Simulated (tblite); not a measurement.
**Geometry relaxation of C₃H₄GeO₂**

The run: geometry relaxation of C₃H₄GeO₂, SMILES C#CC(=O)[O][GeH3]. Method and program: GFN2-xTB geometry optimisation, gas phase (tblite 0.8.0).

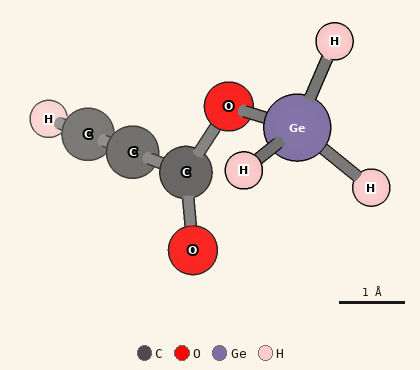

The starting structure (ball-and-stick view, seen at a tilt). Sticks mark near contacts.

**The input**
```
{"job": {"xc": "GFN2-xTB", "basis": "xTB", "kind": "relax"}, "charge": 0, "multiplicity": 1}
C      3.143000     0.575200     0.082300
C      1.985100     0.323500    -0.202400
C      0.636600     0.006900    -0.517000
O      0.331100    -0.313900    -1.708000
O     -0.350700     0.081400     0.480100
Ge    -2.102400    -0.290400     0.144400
H      4.139900     0.808800     0.321700
H     -2.222000    -1.745800    -0.350300
H     -2.909300    -0.118600     1.453900
H     -2.642400     0.677500    -0.931300
```

The first line tells a small driver script what to run in tblite; the rest is the geometry in Å.

Command:
```bash
OMP_NUM_THREADS=1 python <driver script> task.json out
```

**What the program printed**
```
step      E/eV     max force
  0    -502.09165    4.211
  1    -502.20867    5.117
  2    -502.36188    3.443
  3    -502.38258    2.467
  4    -502.44835    0.654
  5    -502.47461    0.589
  6    -502.51395    0.962
  7    -502.54777    0.851
  8    -502.57446    0.486
  9    -502.59512    0.431
 10    -502.60890    0.480
 11    -502.62223    0.455
 12    -502.63262    0.323
 13    -502.63982    0.342
 14    -502.64450    0.274
 15    -502.64771    0.227
 16    -502.65062    0.248
 17    -502.65348    0.194
 18    -502.65600    0.165
 19    -502.65831    0.176
 20    -502.66061    0.146
 21    -502.66243    0.108
 22    -502.66329    0.066
 23    -502.66368    0.065
 24    -502.66407    0.062
 25    -502.66464    0.088
 26    -502.66536    0.096
 27    -502.66591    0.074
 28    -502.66611    0.028
 29    -502.66616    0.018
 30    -502.66619    0.017
 31    -502.66622    0.022
 32    -502.66628    0.033
 33    -502.66636    0.040
 34    -502.66644    0.033
 35    -502.66651    0.025
 36    -502.66656    0.028
 37    -502.66661    0.026
 38    -502.66668    0.033
 39    -502.66678    0.038
 40    -502.66690    0.042
 41    -502.66702    0.031
 42    -502.66709    0.018
 43    -502.66711    0.012
 44    -502.66713    0.011
 45    -502.66714    0.010
 46    -502.66715    0.007
 47    -502.66715    0.006
 48    -502.66716    0.006
 49    -502.66716    0.003
 50    -502.66716    0.001
```

**Trajectory as extended XYZ (Å, eV, eV/Å), 12 frames, from step=0 to step=50**
```
10
Properties=species:S:1:pos:R:3:forces:R:3 step=0 energy=-502.09165
C     3.1430    0.5752    0.0823   -1.7580  -0.3480  -0.3910
C     1.9851    0.3235   -0.2024    1.4330   0.4070   1.0990
C     0.6366    0.0069   -0.5170   -3.0880  -0.9630  -2.6960
O     0.3311   -0.3139   -1.7080    0.6020   0.9540   3.9810
O    -0.3507    0.0814    0.4801    1.9700  -0.0540  -1.4930
Ge   -2.1024   -0.2904    0.1444   -0.3730  -0.2130  -0.6230
H     4.1399    0.8088    0.3217   -0.0200  -0.0280  -0.0880
H    -2.2220   -1.7458   -0.3503    0.1920   0.4840   0.1860
H    -2.9093   -0.1186    1.4539    0.6970   0.0370  -0.3640
H    -2.6424    0.6775   -0.9313    0.3450  -0.2760   0.3900
10
Properties=species:S:1:pos:R:3:forces:R:3 step=4 energy=-502.44835
C     3.1230    0.5728    0.0797   -0.0910   0.0160   0.0300
C     1.9725    0.3255   -0.1704   -0.3290  -0.0020   0.3520
C     0.5937    0.0035   -0.5275   -0.1090  -0.0840  -0.4290
O     0.3185   -0.3085   -1.6663   -0.2200   0.0470   0.4050
O    -0.3050    0.0800    0.4447   -0.0420   0.0280   0.1140
Ge   -2.1095   -0.2972    0.1218    0.1480  -0.0370  -0.2260
H     4.1303    0.8053    0.3157   -0.3310  -0.0960  -0.1250
H    -2.2127   -1.7277   -0.3437    0.1610   0.1320   0.0380
H    -2.8746   -0.1165    1.4365    0.6010   0.0460  -0.2540
H    -2.6272    0.6676   -0.9169    0.2120  -0.0490   0.0960
10
Properties=species:S:1:pos:R:3:forces:R:3 step=9 energy=-502.59512
C     3.0498    0.5677    0.0829    0.0850   0.0130   0.0550
C     1.8893    0.3230   -0.0970   -0.0580  -0.0820  -0.4190
C     0.5445    0.0021   -0.5153   -0.1350  -0.0640  -0.0060
O     0.2354   -0.3177   -1.6417    0.0370   0.1070   0.3780
O    -0.3254    0.0876    0.4722   -0.0170   0.0300   0.1080
Ge   -2.0392   -0.3014    0.0664   -0.1380  -0.0370  -0.0830
H     4.0582    0.7837    0.2895   -0.0440   0.0090   0.0520
H    -2.1557   -1.7164   -0.3476    0.1430  -0.1930  -0.1590
H    -2.6852   -0.0970    1.3791    0.0410   0.0780   0.3170
H    -2.5629    0.6731   -0.9150    0.0860   0.1380  -0.2430
10
Properties=species:S:1:pos:R:3:forces:R:3 step=13 energy=-502.63982
C     3.0256    0.5644    0.0905    0.0160  -0.0080  -0.0070
C     1.8762    0.3129   -0.1414    0.0860   0.0260   0.0870
C     0.5170    0.0010   -0.4853    0.0340   0.0510  -0.0070
O     0.1940   -0.3155   -1.6056   -0.3130  -0.0960  -0.1000
O    -0.3376    0.0955    0.5074    0.0740  -0.0060   0.0200
Ge   -2.0480   -0.3078    0.0447   -0.1010   0.0010   0.0690
H     4.0320    0.7801    0.2925    0.0660   0.0250   0.0340
H    -2.1090   -1.7444   -0.3800    0.0740   0.1310  -0.0380
H    -2.6176   -0.0785    1.4108   -0.0410  -0.0250  -0.0650
H    -2.5237    0.6971   -0.9599    0.1050  -0.0980   0.0070
10
Properties=species:S:1:pos:R:3:forces:R:3 step=18 energy=-502.65600
C     3.0238    0.5620    0.0911   -0.0600  -0.0120  -0.0300
C     1.8755    0.3104   -0.1566   -0.0460  -0.0270  -0.1080
C     0.5002    0.0008   -0.4866    0.0360  -0.0220  -0.0210
O     0.1207   -0.3263   -1.5907    0.0990   0.0540   0.1210
O    -0.3284    0.0992    0.5272    0.0780   0.0320   0.0430
Ge   -2.0471   -0.3053    0.0521    0.0870   0.0130  -0.0210
H     4.0329    0.7839    0.3038   -0.1530  -0.0320  -0.0090
H    -2.0728   -1.7264   -0.4028    0.0260   0.0180   0.0100
H    -2.6128   -0.0779    1.4133   -0.0990  -0.0170  -0.0060
H    -2.4832    0.6842   -0.9772    0.0320  -0.0060   0.0210
10
Properties=species:S:1:pos:R:3:forces:R:3 step=22 energy=-502.66329
C     3.0122    0.5582    0.0841   -0.0040   0.0030  -0.0080
C     1.8709    0.3046   -0.1848    0.0090  -0.0080   0.0180
C     0.4966   -0.0010   -0.4825   -0.0150   0.0240   0.0140
O     0.0972   -0.3270   -1.5778   -0.0210  -0.0230  -0.0520
O    -0.3103    0.1070    0.5475    0.0120   0.0030   0.0220
Ge   -2.0258   -0.2991    0.0605   -0.0500  -0.0130   0.0010
H     4.0131    0.7820    0.3104    0.0200   0.0010  -0.0050
H    -2.0496   -1.7131   -0.4115    0.0370  -0.0270   0.0440
H    -2.6387   -0.0837    1.4087   -0.0150  -0.0150  -0.0600
H    -2.4568    0.6768   -0.9811    0.0250   0.0550   0.0270
10
Properties=species:S:1:pos:R:3:forces:R:3 step=27 energy=-502.66591
C     3.0095    0.5586    0.0786    0.0090  -0.0030   0.0030
C     1.8690    0.3002   -0.1901   -0.0060   0.0170   0.0020
C     0.4911    0.0007   -0.4828    0.0240  -0.0360  -0.0110
O     0.0863   -0.3294   -1.5767    0.0000   0.0290   0.0680
O    -0.3070    0.1096    0.5540   -0.0330  -0.0060  -0.0440
Ge   -2.0252   -0.3009    0.0569    0.0290   0.0040  -0.0290
H     4.0110    0.7806    0.3091   -0.0160  -0.0060  -0.0200
H    -2.0274   -1.7209   -0.3957    0.0100  -0.0040  -0.0030
H    -2.6603   -0.0910    1.3903   -0.0260   0.0030   0.0380
H    -2.4383    0.6972   -0.9702    0.0090   0.0030  -0.0040
10
Properties=species:S:1:pos:R:3:forces:R:3 step=31 energy=-502.66622
C     3.0092    0.5579    0.0784    0.0000  -0.0030  -0.0020
C     1.8684    0.3013   -0.1897   -0.0040  -0.0010   0.0090
C     0.4917   -0.0010   -0.4811   -0.0140   0.0120   0.0120
O     0.0846   -0.3285   -1.5742    0.0090  -0.0070  -0.0140
O    -0.3088    0.1096    0.5533   -0.0020  -0.0020   0.0170
Ge   -2.0246   -0.3008    0.0555   -0.0050   0.0020   0.0100
H     4.0103    0.7802    0.3065    0.0120   0.0010  -0.0120
H    -2.0236   -1.7218   -0.3955    0.0040   0.0030  -0.0040
H    -2.6632   -0.0914    1.3911   -0.0030  -0.0030  -0.0080
H    -2.4351    0.6992   -0.9708    0.0030  -0.0010  -0.0060
10
Properties=species:S:1:pos:R:3:forces:R:3 step=36 energy=-502.66656
C     3.0099    0.5549    0.0762    0.0060   0.0110  -0.0100
C     1.8653    0.3042   -0.1817    0.0080  -0.0060   0.0010
C     0.4892    0.0004   -0.4747    0.0100   0.0010   0.0070
O     0.0883   -0.3278   -1.5702   -0.0070   0.0080   0.0260
O    -0.3132    0.1086    0.5586   -0.0020   0.0060  -0.0010
Ge   -2.0271   -0.3001    0.0562    0.0010  -0.0060  -0.0130
H     4.0136    0.7789    0.2920    0.0000  -0.0070  -0.0020
H    -2.0153   -1.7200   -0.3971   -0.0100  -0.0020  -0.0050
H    -2.6740   -0.0949    1.3882   -0.0010   0.0010  -0.0070
H    -2.4278    0.7006   -0.9739   -0.0050  -0.0060   0.0040
10
Properties=species:S:1:pos:R:3:forces:R:3 step=40 energy=-502.66690
C     3.0134    0.5567    0.0692   -0.0030  -0.0040  -0.0050
C     1.8659    0.3038   -0.1728   -0.0010   0.0180   0.0170
C     0.4884    0.0042   -0.4625   -0.0020  -0.0300   0.0090
O     0.0900   -0.3252   -1.5584   -0.0130   0.0030  -0.0250
O    -0.3188    0.1103    0.5666    0.0290   0.0210   0.0220
Ge   -2.0288   -0.3018    0.0532    0.0010   0.0020   0.0050
H     4.0198    0.7753    0.2765    0.0110   0.0010  -0.0010
H    -2.0138   -1.7195   -0.4030   -0.0070  -0.0200  -0.0040
H    -2.6825   -0.0973    1.3820   -0.0020  -0.0020  -0.0080
H    -2.4247    0.6981   -0.9774   -0.0120   0.0120  -0.0100
10
Properties=species:S:1:pos:R:3:forces:R:3 step=45 energy=-502.66714
C     3.0163    0.5568    0.0640    0.0020  -0.0060   0.0030
C     1.8657    0.3055   -0.1651    0.0020   0.0040  -0.0050
C     0.4882    0.0045   -0.4545    0.0040   0.0030   0.0000
O     0.0904   -0.3232   -1.5517   -0.0010   0.0000   0.0100
O    -0.3194    0.1128    0.5738   -0.0020  -0.0050  -0.0020
Ge   -2.0288   -0.3025    0.0509   -0.0010   0.0000  -0.0060
H     4.0247    0.7733    0.2655   -0.0030   0.0030  -0.0020
H    -2.0133   -1.7219   -0.4056   -0.0010   0.0050   0.0030
H    -2.6909   -0.0999    1.3759    0.0010  -0.0010  -0.0020
H    -2.4242    0.6992   -0.9798   -0.0020  -0.0020   0.0010
10
Properties=species:S:1:pos:R:3:forces:R:3 step=50 energy=-502.66716
C     3.0171    0.5555    0.0638    0.0000   0.0000   0.0000
C     1.8659    0.3066   -0.1646   -0.0010   0.0000  -0.0010
C     0.4884    0.0050   -0.4529   -0.0010   0.0000   0.0000
O     0.0902   -0.3230   -1.5499    0.0000   0.0000  -0.0010
O    -0.3196    0.1124    0.5750    0.0000   0.0000   0.0010
Ge   -2.0288   -0.3025    0.0499    0.0000   0.0000   0.0010
H     4.0254    0.7736    0.2635    0.0010   0.0000   0.0000
H    -2.0135   -1.7217   -0.4057    0.0000   0.0000   0.0000
H    -2.6915   -0.1005    1.3748    0.0000   0.0000  -0.0010
H    -2.4247    0.6992   -0.9805    0.0000   0.0000   0.0000
```

**Key numbers**

| quantity | value |
| --- | --- |
| outcome | converged |
| total energy | −502.6672 eV |
| hardware | 1 CPU thread, shared host |
| peak memory | 0.18 GiB |

Time and hardware: the GFN2-xTB geometry optimisation behind this (10 atoms in its input) took 0.19 s of wall time on one thread of Arm Neoverse V2. The machine was shared with other jobs, which can slow a run.
